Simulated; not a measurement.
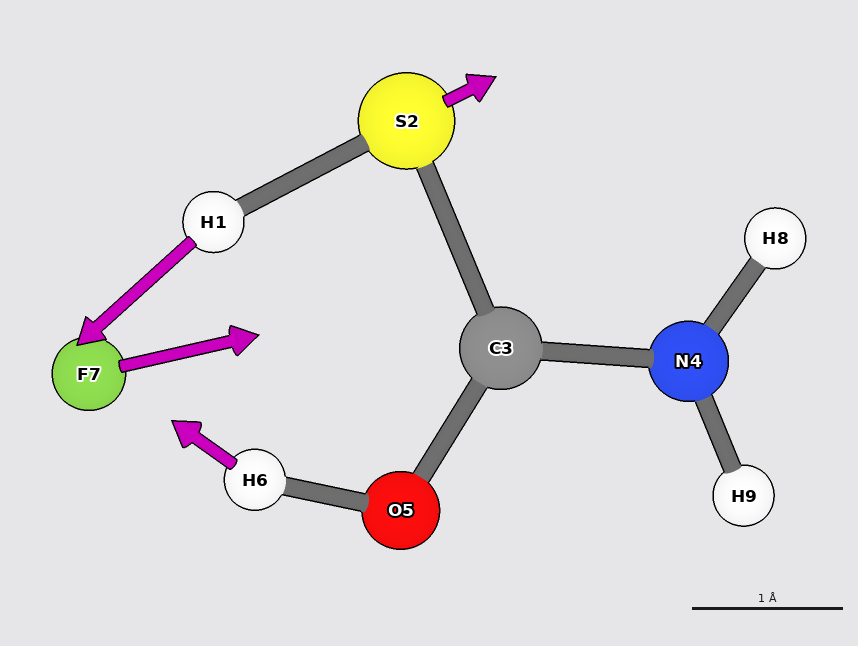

Arrows show the forces on the atoms, 0.7 Å of arrow for 1 eV/Å; forces under a tenth of the largest aren't drawn. Level of theory: PBE0-D4/def2-SVP.

Q: Along which bond is the force strongest?

A: H1–S2, now 1.494 Å: the forces push its atoms apart, so a first step downhill lengthens it.

List the force components in the frame of the picture (x right, y up, z towards the viewer), in eV/Å.

| atom | Fx | Fy | Fz |
| --- | --- | --- | --- |
| H1 | −1.12 | −1.01 | 0.19 |
| S2 | 0.50 | 0.25 | −0.11 |
| C3 | 0.01 | 0.01 | −0.03 |
| N4 | 0.00 | 0.02 | 0.01 |
| O5 | −0.11 | 0.01 | 0.05 |
| H6 | −0.60 | 0.43 | 0.27 |
| F7 | 1.33 | 0.30 | −0.39 |
| H8 | 0.01 | −0.01 | 0.00 |
| H9 | −0.01 | 0.00 | 0.00 |

Run time: the PBE0-D4/def2-SVP run behind this (9 atoms in its input) took 50 s (wall time) on 4 threads of Arm Neoverse V1. The host was shared with other jobs. The program was a development build.
